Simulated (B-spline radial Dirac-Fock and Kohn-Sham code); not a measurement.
Lawrencium (Z = 103). Method: a Dirac–Hartree–Slater potential of the neutral atom, no hole, surface-current nucleus (computed with a B-spline radial code).

A figure with this caption is to be made: «Internal conversion coefficients by shell for magnetic multipoles at a transition energy of 1000 keV (K and L shells).» What will it show?

The shells shown sum to 0.0946 (M1), 0.199 (M2), 0.328 (M3), 0.543 (M4), 0.919 (M5). The largest bar is K for M1, K for M2, K for M3, K for M4, K for M5.

The result:

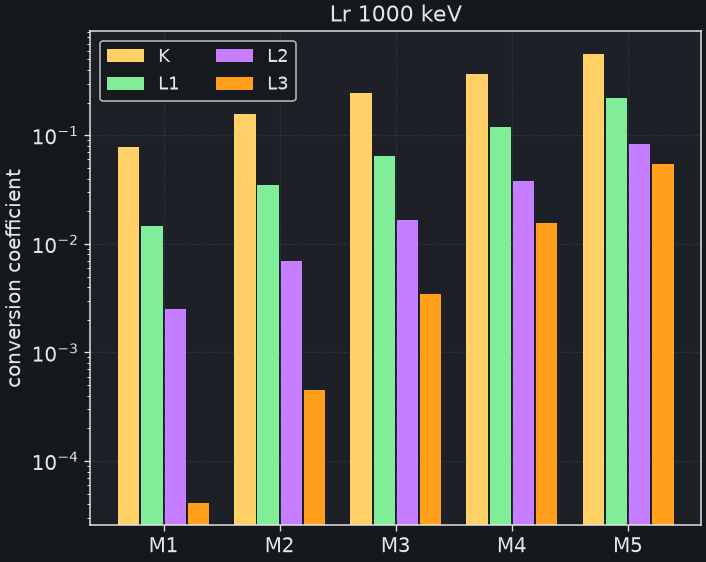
